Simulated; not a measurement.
# Cd interstitial in CdTe: how the atoms around it move

A Cd interstitial in CdTe, a crystal with space group F4̄3m: charge state +2, in a supercell of 55 atoms. The atoms were relaxed with r²SCAN.

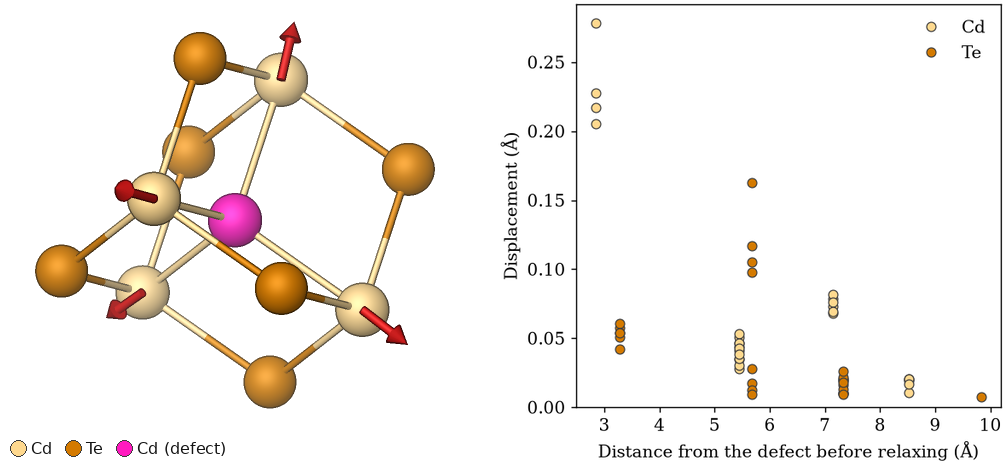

Left: the surroundings of the defect before relaxing, with arrows 5 times as long as the displacements. Right: how far each other atom moves.

The nearest neighbours of the Cd atom are four Cd. Their distance from it grows from 2.84 to 3.07 Å on average. One Te from farther out comes as near as that, 3.20 Å away. The largest displacement of another atom is 0.28 Å; beyond 7.0 Å, half the shortest distance between a defect and its periodic image, no atom moves by more than 0.09 Å.

Cost of the run (relaxation of atoms, r2SCAN, Cd28Te27, 55 atoms, charge +2, k-mesh 1×1×1, cutoff 500 eV): 13 s of wall time on 1 × NVIDIA H100 80GB HBM3 with 10 threads of AMD EPYC 7R13 (Zen 3), shared host.
